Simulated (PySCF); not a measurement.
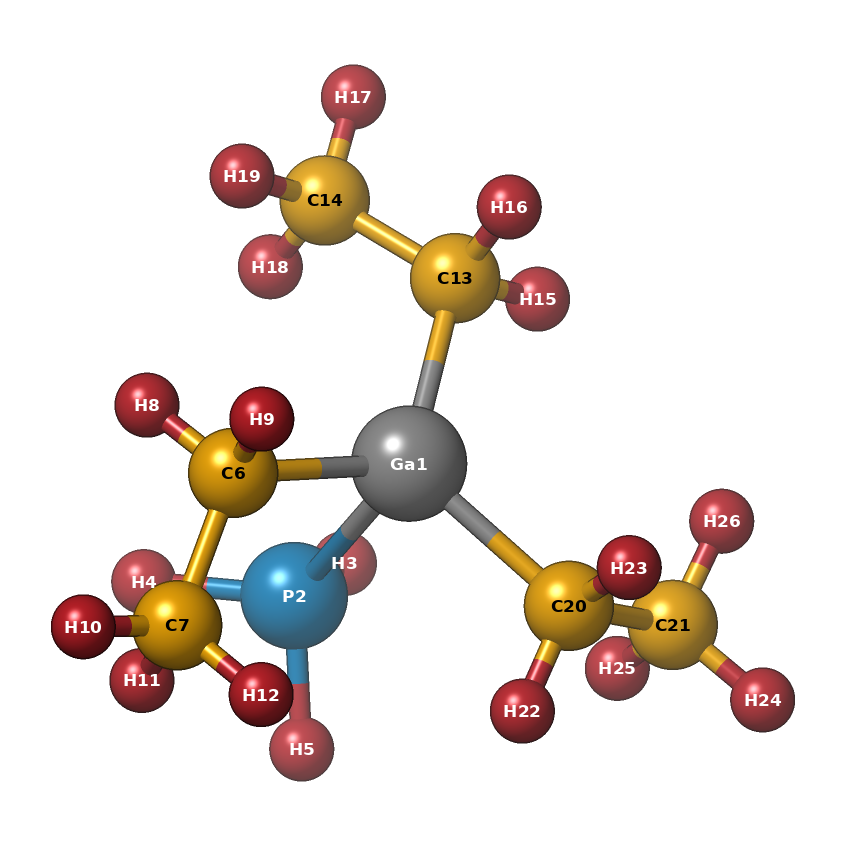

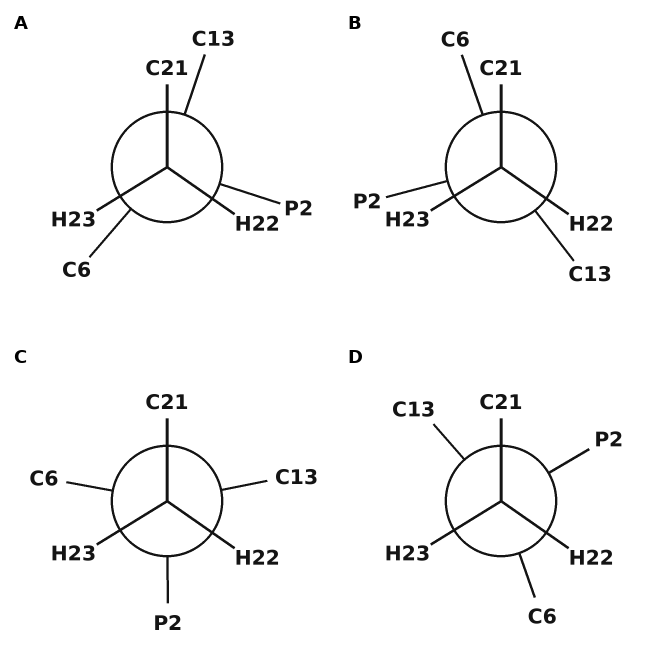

Depth is shown by fading: the farther an atom, the more it takes the colour of the background. Bonds that would overlap in a projection are set slightly apart. The computed structure is the end point of a PBE0-D3(BJ)/def2-SVP optimisation. No frequency run is at hand to confirm it as a minimum.

Which Newman projection shows the view along C20–Ga1, with C20 in front?

Answer. D. The torsion angle C21–C20–Ga1–P2 is 60°, synclinal (gauche).

The PBE0-D3(BJ)/def2-SVP geometry optimisation behind this took 8.3 min of wall time on 2 threads of Intel Xeon Platinum 8259CL. Shared host.
